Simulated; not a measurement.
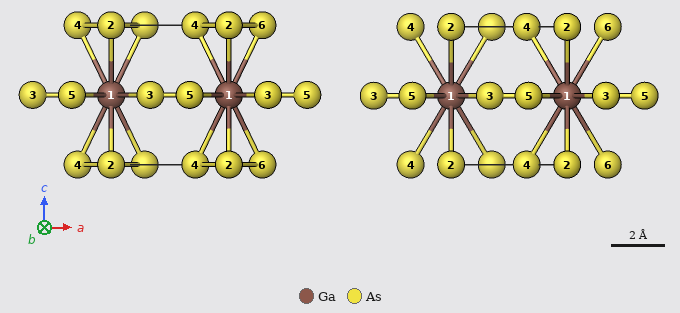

Two geometries of crystalline GaAs5 (a generated structure, set up in P-62m) (coarse preliminary run), drawn at one scale. One is the start of a relaxation, the other its converged end. Style: ball-and-stick. Shown: the cell of the calculation, along the b axis.

Level of theory: DFT PBE, scalar-relativistic, plane waves, PAW. Settings: plane-wave cutoff 420 eV; k-point mesh 6 × 6 × 4; occupations gaussian; smearing width 0.1 eV; no spin polarisation; cell and atoms relaxed; force threshold 0.04 eV/Å; at most 70 steps.

Q: Which of the two is the end point?

A: The left one is the relaxed one. The largest moves relative to the cell, 0.33 Å, are those of As2, As4 and As6. As4 goes along +a. Ga stays in place. Cell: a = b 5.085 → 5.157 Å (+1.4 %), c 5.224 → 5.283 Å (+1.1 %). Volume +4.0 %. Near-neighbour distances that change, for instance: As2–As4 3.077 → 2.545 Å, As2–As4 (another image) 2.868 → 3.215 Å, Ga1–As2 3.159 → 3.023 Å, Ga1–As3 2.936 → 2.977 Å. The space group stays P-62m (No. 189). Over 6 accepted moves (9 points after the start) the energy falls by 0.126 eV per cell of the calculation. Largest force component: 0.21 eV/Å at the start, 0.0011 eV/Å at the end. The pressure goes from 0.26 to 0.11 GPa. The line search rejected the trial steps at points 4, 7 of the run, counted from 0. At 1 point the geometry stayed and the basis and grid were re-selected for the new cell (energy shift of 0.9 meV per cell of the calculation at most each time). Cost: 2.2 min on 1 thread of Intel(R) Xeon(R) Platinum 8259CL CPU @ 2.50GHz (Skylake/Cascade Lake), on a shared host, peak memory 0.47 GiB.
